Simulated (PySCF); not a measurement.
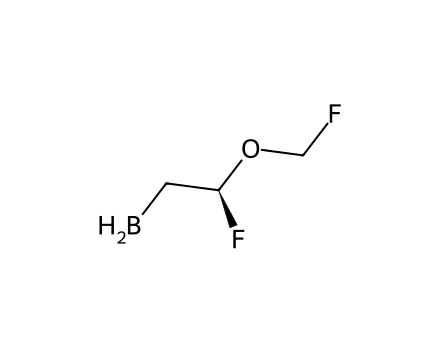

A structural formula.

> Write the SMILES.

BC[C@H](F)OCF

> What is the molecular formula?

C3H7BF2O.

> An optimisation with GFN2-xTB gave a structure of which point group?

C1.

The parts below concern this one geometry. Atoms keep their numbers from picture to picture. Computed geometry: GFN2-xTB optimisation. No frequency run is at hand to confirm it as a minimum.

### Geometry

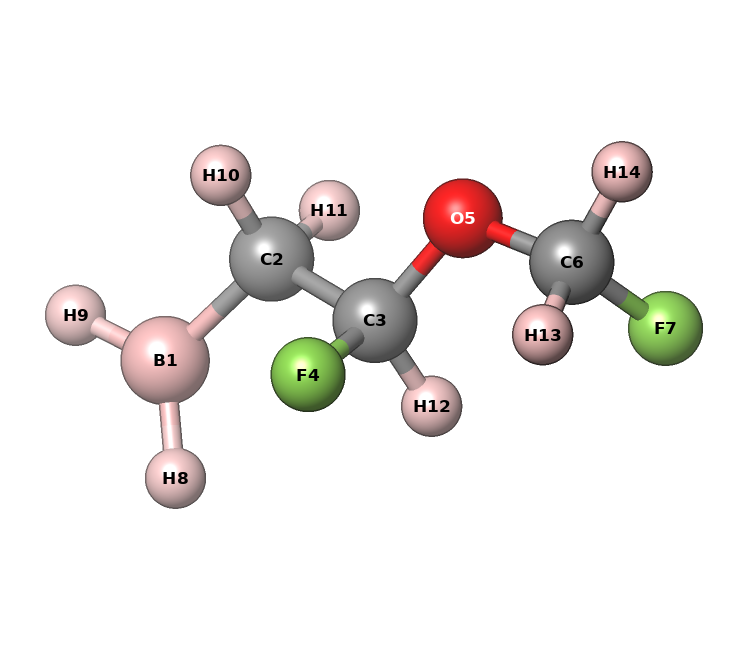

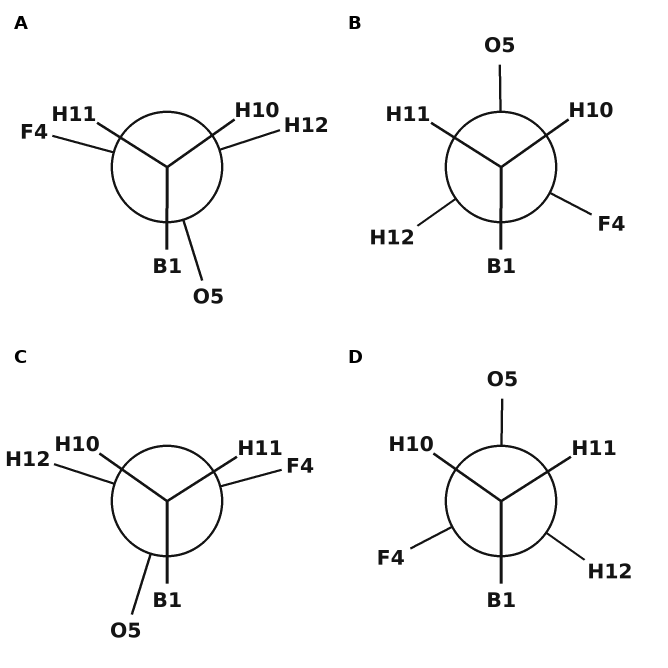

Atoms fade into the background with distance from the viewer. Bonds that would overlap in a projection are set slightly apart. No frequency run is at hand to confirm it as a minimum.

> Which Newman projection shows the view along C2–C3, with C2 in front?

B. The torsion angle B1–C2–C3–F4 is −62°, synclinal (gauche).

### Polarisability

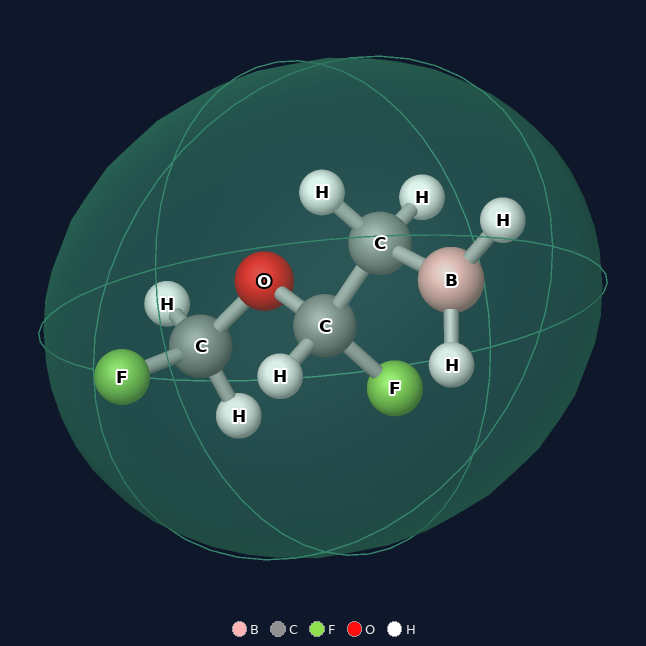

The ellipsoid shows the static dipole polarisability: its half-axes are proportional to the principal values. No frequency run is at hand to confirm it as a minimum. Method: B3LYP/def2-SVPD (PySCF 2.14.0).

> Give the principal values, the mean and the anisotropy.

Principal values 50.1, 54.1, 70.7 bohr³; mean 58.3 bohr³ (8.63 Å³); anisotropy 18.9 bohr³, so the longest axis is 1.41 times the shortest.

### Spin–spin coupling

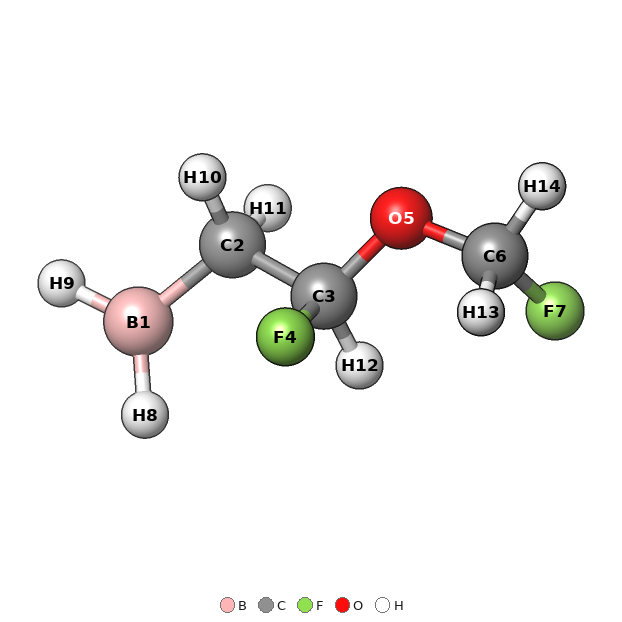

No frequency run is at hand to confirm it as a minimum. Level of theory: B3LYP/pcJ-1 indirect spin-spin coupling, non-relativistic, gas phase (PySCF 2.14.0). Isotopes: 11B, 13C, 19F, 1H, 17O.

Give the spin–spin coupling constants of these pairs, with the number of bonds between them: B1/C2, C3/F4, C6/F7, B1/H11, C2/F4, O5/F7, F7/H14, F7/H13, B1/O5, B1/F4, B1/H12, C3/F7, F4/H11, F4/H10.

```csv
pair,bonds apart,J (Hz)
"B1, C2",1,48.7
"C3, F4",1,−272.4
"C6, F7",1,−272.6
"B1, H11",2,−3.8
"C2, F4",2,23.4
"O5, F7",2,−31.9
"F7, H14",2,53.4
"F7, H13",2,65.9
"B1, O5",3,−5.3
"B1, F4",3,1.9
"B1, H12",3,1.8
"C3, F7",3,−1.6
"F4, H11",3,43.9
"F4, H10",3,12.9
```

Density functionals are unreliable for couplings to fluorine, so those rows may be far off.

### Quadrupole coupling

No frequency run is at hand to confirm it as a minimum. Electric field gradients from the ground-state density, B3LYP/pcJ-1 (PySCF 2.14.0), non-relativistic apart from any core potentials.

Give the largest field-gradient component, the quadrupole coupling constant and the asymmetry for 11B at B1 (Q = 40.59 mb), 17O at O5 (Q = −25.6 mb), 2H at H8 (Q = 2.86 mb), 2H at H9 (Q = 2.86 mb).

| atom | V_zz (a.u.) | e²qQ/h (MHz) | η |
| --- | --- | --- | --- |
| B1 | 0.638 | 6.09 | 0.04 |
| O5 | 1.856 | −11.16 | 0.76 |
| H8 | 0.235 | 0.158 | 0.12 |
| H9 | 0.236 | 0.158 | 0.13 |

The geometry is semi-empirical. Around B such bond lengths and angles can be off by a tenth of an ångström or more and by several degrees, and values that hang on the shape move with them.

Wall time of the runs with 14 atoms in the input: TDDFT B3LYP/def2-SVPD, 58 s; B3LYP/pcJ-1 indirect spin-spin coupling, 1.7 min. They ran on one thread of Arm Neoverse N1. The times give a sense of scale, and aren't a controlled comparison. The hosts were shared with other jobs, which can slow a run.
